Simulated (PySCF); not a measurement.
# Si₃H₇Br: core binding energies at several levels of theory, part 2 of 4

PySCF 2.14.0. Atoms count from 0. The steps go on from the part before.

### 5 Core holes by ΔSCF: PBE0, X2C

What the job is given:

```
{"job": {"kind": "xps", "xc": "PBE0"}, "charge": 0, "multiplicity": 1}
Si    -1.997310     0.263378    -0.238627
Si     0.101246    -0.724075    -0.594350
Si     1.728811     0.362244     0.689773
Br     3.659411    -0.731837     0.406713
H     -1.933792     1.706972    -0.623325
H     -2.346024     0.167630     1.212294
H     -3.059632    -0.412480    -1.043280
H      0.084265    -2.165943    -0.197596
H      0.498307    -0.611300    -2.032182
H      1.393885     0.350113     2.144538
H      1.928812     1.776432     0.255987
```

With the program's defaults for keys left out, this is: delta-SCF UKS PBE0, pcX-2 on the ionised atom, pcseg-1 elsewhere, spin-free X2C.

Log:

```text
ground state, core basis on atom 0 (Si), 158 functions
  cycle   1  E = -3472.38958817  |g| = 2.22e-01
  cycle   2  E = -3472.38703453  |g| = 2.35e-01
  cycle   3  E = -3472.40586731  |g| = 2.14e-02
  cycle   4  E = -3472.40602623  |g| = 7.01e-03
  cycle   5  E = -3472.40604234  |g| = 1.12e-03
  cycle   6  E = -3472.40604223  |g| = 2.58e-04
  E(ground) = -3472.40943542 Eh
hole in Si 1s of atom 0
  cycle   1  E = -3403.54108483  |g| = 4.38e+00
  cycle   2  E = -3403.90811623  |g| = 1.90e+00
  cycle   3  E = -3404.45610486  |g| = 5.25e-01
  cycle   4  E = -3404.61181530  |g| = 1.68e-01
  cycle   5  E = -3404.63180456  |g| = 2.34e-02
  cycle   6  E = -3404.63209251  |g| = 9.06e-03
  cycle   7  E = -3404.63214764  |g| = 2.59e-03
  cycle   8  E = -3404.63215467  |g| = 3.61e-04
  E(ion) = -3404.63550503 Eh   <S^2> = 0.7520   hole on atom = 1.000   binding energy = 1844.223 eV
hole in Si 2p of atom 0
  cycle   1  E = -3468.15051944  |g| = 1.22e+00
  cycle   2  E = -3468.17062004  |g| = 9.27e-01
  cycle   3  E = -3468.47424730  |g| = 1.41e-01
  cycle   4  E = -3468.48852320  |g| = 5.00e-02
  cycle   5  E = -3468.49020736  |g| = 1.13e-02
  cycle   6  E = -3468.49029071  |g| = 2.59e-03
  cycle   7  E = -3468.49029543  |g| = 9.28e-04
  cycle   8  E = -3468.49029577  |g| = 2.30e-04
  E(ion) = -3468.49364587 Eh   <S^2> = 0.7535   hole on atom = 1.002   binding energy = 106.554 eV
  2p3/2 = 106.342 eV   2p1/2 = 106.957 eV
ground state, core basis on atom 1 (Si), 158 functions
  cycle   1  E = -3472.40552342  |g| = 2.06e-01
  cycle   2  E = -3472.40556477  |g| = 1.79e-02
  cycle   3  E = -3472.40557327  |g| = 1.16e-02
  cycle   4  E = -3472.40559655  |g| = 1.58e-03
  cycle   5  E = -3472.40559961  |g| = 2.12e-04
  E(ground) = -3472.40898784 Eh
hole in Si 1s of atom 1
  cycle   1  E = -3403.54107781  |g| = 4.39e+00
  cycle   2  E = -3403.89428715  |g| = 1.93e+00
  cycle   3  E = -3404.44258467  |g| = 5.61e-01
  cycle   4  E = -3404.61623602  |g| = 1.93e-01
  cycle   5  E = -3404.64198467  |g| = 3.81e-02
  cycle   6  E = -3404.64282851  |g| = 1.26e-02
  cycle   7  E = -3404.64294277  |g| = 1.53e-03
  cycle   8  E = -3404.64294692  |g| = 3.04e-04
  E(ion) = -3404.64630239 Eh   <S^2> = 0.7520   hole on atom = 1.000   binding energy = 1843.917 eV
hole in Si 2p of atom 1
  cycle   1  E = -3468.15024413  |g| = 1.22e+00
  cycle   2  E = -3468.13543093  |g| = 9.75e-01
  cycle   3  E = -3468.48054947  |g| = 1.56e-01
  cycle   4  E = -3468.49705696  |g| = 5.93e-02
  cycle   5  E = -3468.49927703  |g| = 2.01e-02
  cycle   6  E = -3468.49956491  |g| = 1.50e-03
  cycle   7  E = -3468.49956425  |g| = 6.66e-04
  cycle   8  E = -3468.49956677  |g| = 1.99e-04
  E(ion) = -3468.50291435 Eh   <S^2> = 0.7538   hole on atom = 1.002   binding energy = 106.290 eV
  2p3/2 = 106.075 eV   2p1/2 = 106.690 eV
ground state, core basis on atom 2 (Si), 158 functions
  cycle   1  E = -3472.40863742  |g| = 2.08e-01
  cycle   2  E = -3472.40867620  |g| = 2.45e-02
  cycle   3  E = -3472.40867140  |g| = 1.93e-02
  cycle   4  E = -3472.40875848  |g| = 3.26e-03
  cycle   5  E = -3472.40875689  |g| = 2.07e-04
  E(ground) = -3472.41176915 Eh
hole in Si 1s of atom 2
  cycle   1  E = -3403.51103060  |g| = 4.39e+00
  cycle   2  E = -3403.62792301  |g| = 2.05e+00
  cycle   3  E = -3404.18045408  |g| = 7.83e-01
  cycle   4  E = -3404.54844159  |g| = 2.95e-01
  cycle   5  E = -3404.60661417  |g| = 4.68e-02
  cycle   6  E = -3404.60783003  |g| = 1.67e-02
  cycle   7  E = -3404.60803549  |g| = 2.79e-03
  cycle   8  E = -3404.60804098  |g| = 4.44e-04
  E(ion) = -3404.61105075 Eh   <S^2> = 0.7521   hole on atom = 1.000   binding energy = 1844.952 eV
hole in Si 2p of atom 2
  cycle   1  E = -3468.12239073  |g| = 1.22e+00
  cycle   2  E = -3467.94131053  |g| = 1.12e+00
  cycle   3  E = -3468.40815002  |g| = 2.85e-01
  cycle   4  E = -3468.46374967  |g| = 7.47e-02
  cycle   5  E = -3468.46732958  |g| = 1.66e-02
  cycle   6  E = -3468.46752995  |g| = 2.74e-03
  cycle   7  E = -3468.46753509  |g| = 7.91e-04
  cycle   8  E = -3468.46753885  |g| = 2.90e-04
  E(ion) = -3468.47052800 Eh   <S^2> = 0.7539   hole on atom = 1.002   binding energy = 107.247 eV
  2p3/2 = 106.979 eV   2p1/2 = 107.599 eV
```

Run time: 56 s. Hardware: 1 thread of Intel Xeon Platinum 8488C, shared host; peak memory 0.67 GiB.

The holes in one table. −ε is the ground-state orbital energy:

```csv
hole,stands for,environment,ΔSCF (eV; 2p as the shell's mean),−ε (eV),⟨S²⟩
Si1s on Si0,Si0,"silicon bonded to Si, 3 H",1844.22,1806.9,0.752
Si2p on Si0,Si0,"silicon bonded to Si, 3 H",106.55,99.8,0.754
Si1s on Si1,Si1,"silicon bonded to 2 Si, 2 H",1843.92,1806.9,0.752
Si2p on Si1,Si1,"silicon bonded to 2 Si, 2 H",106.28,99.8,0.754
Si1s on Si2,Si2,"silicon bonded to Br, Si, 2 H",1844.95,1807.8,0.752
Si2p on Si2,Si2,"silicon bonded to Br, Si, 2 H",107.19,100.6,0.754
```

With the spin-orbit splitting: Si0 2p3/2 106.34, 2p1/2 106.96 eV; Si1 2p3/2 106.07, 2p1/2 106.69 eV; Si2 2p3/2 106.98, 2p1/2 107.60 eV. The table gives each 2p level as the mean over the whole 2p shell (two parts 2p3/2, one part 2p1/2), which differs a little from the single hole in the log.

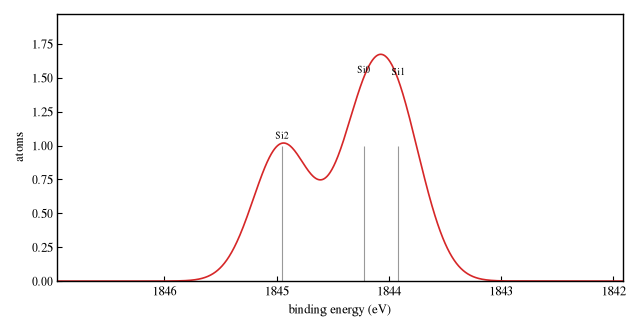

The Si1s photoelectron lines, weighted by the number of atoms. Lines are broadened to a width of 0.60 eV (Gaussian).

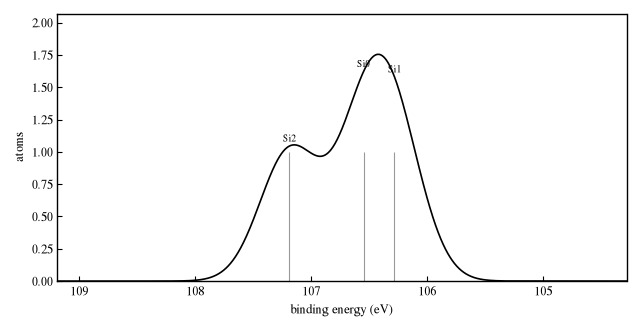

The Si2p photoelectron lines, weighted by the number of atoms. Lines are broadened to a width of 0.60 eV (Gaussian).

### 6 X-ray photoelectron lines: PBE, X2C

The job, as its differences from that of step 5:

```diff
@@ -1,2 +1,2 @@
-{"job": {"kind": "xps", "xc": "PBE0"}, "charge": 0, "multiplicity": 1}
+{"job": {"kind": "xps", "xc": "PBE"}, "charge": 0, "multiplicity": 1}
 Si    -1.997310     0.263378    -0.238627
```

Level: delta-SCF UKS PBE, pcX-2 on the ionised atom, pcseg-1 elsewhere, spin-free X2C.

Log:

```text
ground state, core basis on atom 0 (Si), 158 functions
  cycle   1  E = -3472.22058902  |g| = 2.33e-01
  cycle   2  E = -3472.20765736  |g| = 2.99e-01
  cycle   3  E = -3472.23698259  |g| = 5.76e-02
  cycle   4  E = -3472.23833041  |g| = 1.14e-02
  cycle   5  E = -3472.23837852  |g| = 2.99e-03
  cycle   6  E = -3472.23838333  |g| = 7.02e-04
  cycle   7  E = -3472.23838327  |g| = 1.88e-04
  E(ground) = -3472.24304726 Eh
hole in Si 1s of atom 0
  cycle   1  E = -3403.40646988  |g| = 4.42e+00
  cycle   2  E = -3397.52833540  |g| = 3.17e+00
  cycle   3  E = -3378.43455347  |g| = 3.86e+00
  cycle   4  E = -3404.07885221  |g| = 7.07e-01
  cycle   5  E = -3404.41153152  |g| = 3.59e-01
  cycle   6  E = -3404.49334060  |g| = 1.28e-01
  cycle   7  E = -3404.50442941  |g| = 5.07e-02
  cycle   8  E = -3404.50638469  |g| = 1.65e-02
  cycle   9  E = -3404.50658008  |g| = 4.11e-03
  cycle  10  E = -3404.50659229  |g| = 1.40e-03
  cycle  11  E = -3404.50659316  |g| = 2.44e-04
  E(ion) = -3404.51120994 Eh   <S^2> = 0.7515   hole on atom = 1.000   binding energy = 1843.077 eV
hole in Si 2p of atom 0
  cycle   1  E = -3467.99189700  |g| = 1.23e+00
  cycle   2  E = -3462.55674956  |g| = 2.36e+00
  cycle   3  E = -3467.52178904  |g| = 9.51e-01
  cycle   4  E = -3468.31526867  |g| = 1.65e-01
  cycle   5  E = -3468.32040679  |g| = 1.39e-01
  cycle   6  E = -3468.33397781  |g| = 3.49e-02
  cycle   7  E = -3468.33491648  |g| = 1.03e-02
  cycle   8  E = -3468.33500517  |g| = 2.06e-03
  cycle   9  E = -3468.33500632  |g| = 7.88e-04
  cycle  10  E = -3468.33500959  |g| = 1.83e-04
  E(ion) = -3468.33962049 Eh   <S^2> = 0.7522   hole on atom = 1.002   binding energy = 106.218 eV
  2p3/2 = 106.001 eV   2p1/2 = 106.624 eV
ground state, core basis on atom 1 (Si), 158 functions
  cycle   1  E = -3472.23745588  |g| = 2.65e-01
  cycle   2  E = -3472.23746919  |g| = 3.35e-02
  cycle   3  E = -3472.23739944  |g| = 2.93e-02
  cycle   4  E = -3472.23761190  |g| = 6.21e-03
  cycle   5  E = -3472.23763091  |g| = 1.00e-03
  cycle   6  E = -3472.23762612  |g| = 2.16e-04
  E(ground) = -3472.24228797 Eh
hole in Si 1s of atom 1
  cycle   1  E = -3403.40612714  |g| = 4.42e+00
  cycle   2  E = -3400.95219561  |g| = 2.95e+00
  cycle   3  E = -3397.70823049  |g| = 2.48e+00
  cycle   4  E = -3404.35943202  |g| = 4.33e-01
  cycle   5  E = -3404.29511627  |g| = 5.48e-01
  cycle   6  E = -3404.51207373  |g| = 8.31e-02
  cycle   7  E = -3404.51619076  |g| = 3.12e-02
  cycle   8  E = -3404.51687012  |g| = 7.36e-03
  cycle   9  E = -3404.51691147  |g| = 1.19e-03
  cycle  10  E = -3404.51691054  |g| = 1.54e-04
  E(ion) = -3404.52153771 Eh   <S^2> = 0.7516   hole on atom = 1.000   binding energy = 1842.775 eV
hole in Si 2p of atom 1
  cycle   1  E = -3467.99139166  |g| = 1.23e+00
  cycle   2  E = -3467.17801384  |g| = 1.56e+00
  cycle   3  E = -3468.22378029  |g| = 3.81e-01
  cycle   4  E = -3468.32194796  |g| = 1.78e-01
  cycle   5  E = -3468.33889883  |g| = 7.95e-02
  cycle   6  E = -3468.34382907  |g| = 1.04e-02
  cycle   7  E = -3468.34390685  |g| = 3.42e-03
  cycle   8  E = -3468.34391262  |g| = 9.06e-04
  cycle   9  E = -3468.34391135  |g| = 1.77e-04
  E(ion) = -3468.34852882 Eh   <S^2> = 0.7523   hole on atom = 1.002   binding energy = 105.955 eV
  2p3/2 = 105.735 eV   2p1/2 = 106.358 eV
ground state, core basis on atom 2 (Si), 158 functions
  cycle   1  E = -3472.24080944  |g| = 2.67e-01
  cycle   2  E = -3472.24072577  |g| = 4.37e-02
  cycle   3  E = -3472.24038044  |g| = 4.80e-02
  cycle   4  E = -3472.24099286  |g| = 1.02e-02
  cycle   5  E = -3472.24103424  |g| = 9.89e-04
  cycle   6  E = -3472.24103263  |g| = 2.01e-04
  E(ground) = -3472.24517946 Eh
hole in Si 1s of atom 2
  cycle   1  E = -3403.37892773  |g| = 4.42e+00
  cycle   2  E = -3402.11813536  |g| = 2.73e+00
  cycle   3  E = -3402.88607689  |g| = 1.34e+00
  cycle   4  E = -3404.22452729  |g| = 6.17e-01
  cycle   5  E = -3404.42632730  |g| = 2.58e-01
  cycle   6  E = -3404.47364866  |g| = 1.21e-01
  cycle   7  E = -3404.48458139  |g| = 2.60e-02
  cycle   8  E = -3404.48505776  |g| = 5.01e-03
  cycle   9  E = -3404.48507191  |g| = 1.82e-03
  cycle  10  E = -3404.48507758  |g| = 3.24e-04
  E(ion) = -3404.48922326 Eh   <S^2> = 0.7516   hole on atom = 1.000   binding energy = 1843.733 eV
hole in Si 2p of atom 2
  cycle   1  E = -3467.96568980  |g| = 1.23e+00
  cycle   2  E = -3466.98920579  |g| = 1.65e+00
  cycle   3  E = -3468.14717947  |g| = 4.53e-01
  cycle   4  E = -3468.28911046  |g| = 1.89e-01
  cycle   5  E = -3468.30916394  |g| = 7.36e-02
  cycle   6  E = -3468.31385528  |g| = 1.62e-02
  cycle   7  E = -3468.31404165  |g| = 3.58e-03
  cycle   8  E = -3468.31404610  |g| = 1.02e-03
  cycle   9  E = -3468.31404902  |g| = 1.80e-04
  E(ion) = -3468.31816901 Eh   <S^2> = 0.7523   hole on atom = 1.002   binding energy = 106.859 eV
  2p3/2 = 106.577 eV   2p1/2 = 107.206 eV
```

It took 25 s on 1 thread of Intel Xeon Platinum 8488C, shared host; peak memory 0.54 GiB.

The holes in one table. −ε is the ground-state orbital energy:

```csv
hole,stands for,environment,ΔSCF (eV; 2p as the shell's mean),−ε (eV),⟨S²⟩
Si1s on Si0,Si0,"silicon bonded to Si, 3 H",1843.08,1783.7,0.752
Si2p on Si0,Si0,"silicon bonded to Si, 3 H",106.21,94.3,0.752
Si1s on Si1,Si1,"silicon bonded to 2 Si, 2 H",1842.78,1783.7,0.752
Si2p on Si1,Si1,"silicon bonded to 2 Si, 2 H",105.94,94.3,0.752
Si1s on Si2,Si2,"silicon bonded to Br, Si, 2 H",1843.73,1784.5,0.752
Si2p on Si2,Si2,"silicon bonded to Br, Si, 2 H",106.79,95.0,0.752
```

With the spin-orbit splitting: Si0 2p3/2 106.00, 2p1/2 106.62 eV; Si1 2p3/2 105.74, 2p1/2 106.36 eV; Si2 2p3/2 106.58, 2p1/2 107.21 eV. The table gives each 2p level as the mean over the whole 2p shell (two parts 2p3/2, one part 2p1/2), which differs a little from the single hole in the log.

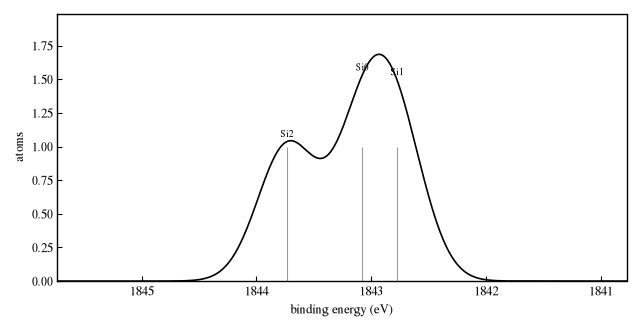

The Si1s photoelectron lines, weighted by the number of atoms. Lines are broadened to a width of 0.60 eV (Gaussian).

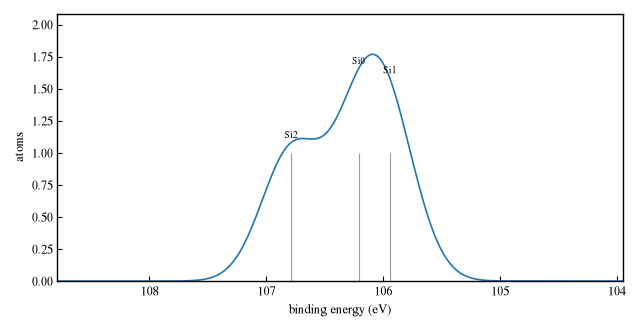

The Si2p photoelectron lines, weighted by the number of atoms. Lines are broadened to a width of 0.60 eV (Gaussian).

### 7 X-ray photoelectron lines: HF, X2C

The job, as its differences from that of step 6:

```diff
@@ -1,2 +1,2 @@
-{"job": {"kind": "xps", "xc": "PBE"}, "charge": 0, "multiplicity": 1}
+{"job": {"kind": "xps", "xc": "HF"}, "charge": 0, "multiplicity": 1}
 Si    -1.997310     0.263378    -0.238627
```

Level: delta-SCF UKS HF, pcX-2 on the ionised atom, pcseg-1 elsewhere, spin-free X2C.

Log:

```text
ground state, core basis on atom 0 (Si), 158 functions
  cycle   1  E = -3469.40762405  |g| = 3.59e-01
  cycle   2  E = -3469.46645477  |g| = 1.34e-01
  cycle   3  E = -3469.47387780  |g| = 4.04e-02
  cycle   4  E = -3469.47490817  |g| = 5.61e-03
  cycle   5  E = -3469.47493240  |g| = 1.71e-03
  cycle   6  E = -3469.47493450  |g| = 4.74e-04
  E(ground) = -3469.47493450 Eh
hole in Si 1s of atom 0
  cycle   1  E = -3400.52517336  |g| = 4.32e+00
  cycle   2  E = -3401.48592208  |g| = 1.01e+00
  cycle   3  E = -3401.58679684  |g| = 7.77e-02
  cycle   4  E = -3401.58843001  |g| = 1.25e-02
  cycle   5  E = -3401.58854976  |g| = 4.36e-03
  cycle   6  E = -3401.58858413  |g| = 2.27e-03
  cycle   7  E = -3401.58859772  |g| = 1.24e-03
  cycle   8  E = -3401.58860287  |g| = 5.37e-04
  cycle   9  E = -3401.58860379  |g| = 1.61e-04
  E(ion) = -3401.58860379 Eh   <S^2> = 0.7553   hole on atom = 1.000   binding energy = 1847.281 eV
hole in Si 2p of atom 0
  cycle   1  E = -3465.23597806  |g| = 1.20e+00
  cycle   2  E = -3465.53663534  |g| = 3.98e-01
  cycle   3  E = -3465.56546009  |g| = 2.69e-02
  cycle   4  E = -3465.56606762  |g| = 9.87e-03
  cycle   5  E = -3465.56621493  |g| = 5.07e-03
  cycle   6  E = -3465.56627910  |g| = 2.38e-03
  cycle   7  E = -3465.56629644  |g| = 1.04e-03
  cycle   8  E = -3465.56629970  |g| = 4.23e-04
  E(ion) = -3465.56629970 Eh   <S^2> = 0.7630   hole on atom = 1.002   binding energy = 106.359 eV
  2p3/2 = 106.158 eV   2p1/2 = 106.752 eV
ground state, core basis on atom 1 (Si), 158 functions
  cycle   1  E = -3469.47491733  |g| = 7.16e-02
  cycle   2  E = -3469.47506392  |g| = 5.32e-03
  cycle   3  E = -3469.47507060  |g| = 1.03e-03
  cycle   4  E = -3469.47507133  |g| = 3.73e-04
  E(ground) = -3469.47507133 Eh
hole in Si 1s of atom 1
  cycle   1  E = -3400.52788304  |g| = 4.32e+00
  cycle   2  E = -3401.48452119  |g| = 1.03e+00
  cycle   3  E = -3401.60036770  |g| = 8.92e-02
  cycle   4  E = -3401.60290147  |g| = 1.59e-02
  cycle   5  E = -3401.60306595  |g| = 4.73e-03
  cycle   6  E = -3401.60310167  |g| = 2.41e-03
  cycle   7  E = -3401.60311491  |g| = 1.43e-03
  cycle   8  E = -3401.60312218  |g| = 5.87e-04
  cycle   9  E = -3401.60312345  |g| = 1.70e-04
  E(ion) = -3401.60312345 Eh   <S^2> = 0.7555   hole on atom = 1.000   binding energy = 1846.890 eV
hole in Si 2p of atom 1
  cycle   1  E = -3465.23774992  |g| = 1.21e+00
  cycle   2  E = -3465.53964622  |g| = 4.19e-01
  cycle   3  E = -3465.57749170  |g| = 2.82e-02
  cycle   4  E = -3465.57813927  |g| = 1.09e-02
  cycle   5  E = -3465.57829306  |g| = 5.58e-03
  cycle   6  E = -3465.57836718  |g| = 2.79e-03
  cycle   7  E = -3465.57839066  |g| = 1.26e-03
  cycle   8  E = -3465.57839625  |g| = 4.27e-04
  E(ion) = -3465.57839625 Eh   <S^2> = 0.7642   hole on atom = 1.002   binding energy = 106.034 eV
  2p3/2 = 105.832 eV   2p1/2 = 106.425 eV
ground state, core basis on atom 2 (Si), 158 functions
  cycle   1  E = -3469.47727660  |g| = 7.24e-02
  cycle   2  E = -3469.47745414  |g| = 6.57e-03
  cycle   3  E = -3469.47746363  |g| = 1.73e-03
  cycle   4  E = -3469.47746485  |g| = 6.25e-04
  cycle   5  E = -3469.47746508  |g| = 1.32e-04
  E(ground) = -3469.47746508 Eh
hole in Si 1s of atom 2
  cycle   1  E = -3400.49050768  |g| = 4.32e+00
  cycle   2  E = -3401.40626363  |g| = 1.06e+00
  cycle   3  E = -3401.54973864  |g| = 1.43e-01
  cycle   4  E = -3401.55932522  |g| = 4.02e-02
  cycle   5  E = -3401.56035185  |g| = 6.37e-03
  cycle   6  E = -3401.56042447  |g| = 2.68e-03
  cycle   7  E = -3401.56044409  |g| = 1.45e-03
  cycle   8  E = -3401.56045167  |g| = 7.20e-04
  cycle   9  E = -3401.56045383  |g| = 2.61e-04
  E(ion) = -3401.56045383 Eh   <S^2> = 0.7558   hole on atom = 1.000   binding energy = 1848.116 eV
hole in Si 2p of atom 2
  cycle   1  E = -3465.20438836  |g| = 1.21e+00
  cycle   2  E = -3465.47834993  |g| = 4.59e-01
  cycle   3  E = -3465.53889769  |g| = 5.71e-02
  cycle   4  E = -3465.54107579  |g| = 1.95e-02
  cycle   5  E = -3465.54147657  |g| = 7.57e-03
  cycle   6  E = -3465.54164948  |g| = 5.42e-03
  cycle   7  E = -3465.54167098  |g| = 3.35e-03
  cycle   8  E = -3465.54170367  |g| = 1.30e-03
  cycle   9  E = -3465.54171089  |g| = 3.48e-04
  E(ion) = -3465.54171089 Eh   <S^2> = 0.7695   hole on atom = 1.002   binding energy = 107.097 eV
  2p3/2 = 106.879 eV   2p1/2 = 107.473 eV
```

Run time: 37 s. Hardware: 1 thread of Intel Xeon Platinum 8488C, shared host; peak memory 0.57 GiB.

The holes in one table. −ε is the ground-state orbital energy:

```csv
hole,stands for,environment,ΔSCF (eV; 2p as the shell's mean),−ε (eV),⟨S²⟩
Si1s on Si0,Si0,"silicon bonded to Si, 3 H",1847.28,1876.2,0.755
Si2p on Si0,Si0,"silicon bonded to Si, 3 H",106.36,115.3,0.763
Si1s on Si1,Si1,"silicon bonded to 2 Si, 2 H",1846.89,1876.1,0.755
Si2p on Si1,Si1,"silicon bonded to 2 Si, 2 H",106.03,115.3,0.764
Si1s on Si2,Si2,"silicon bonded to Br, Si, 2 H",1848.12,1877.2,0.756
Si2p on Si2,Si2,"silicon bonded to Br, Si, 2 H",107.08,116.3,0.770
```

With the spin-orbit splitting: Si0 2p3/2 106.16, 2p1/2 106.75 eV; Si1 2p3/2 105.83, 2p1/2 106.43 eV; Si2 2p3/2 106.88, 2p1/2 107.47 eV. The table gives each 2p level as the mean over the whole 2p shell (two parts 2p3/2, one part 2p1/2), which differs a little from the single hole in the log.

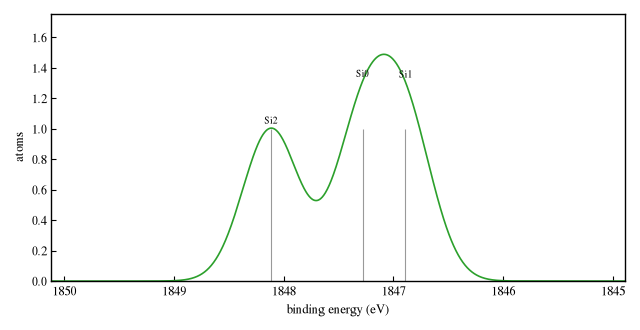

The Si1s photoelectron lines, weighted by the number of atoms. Lines are broadened to a width of 0.60 eV (Gaussian).

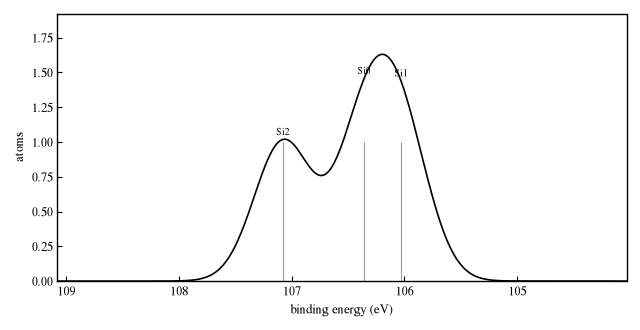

The Si2p photoelectron lines, weighted by the number of atoms. Lines are broadened to a width of 0.60 eV (Gaussian).

(Continued in part 3 of 4.)
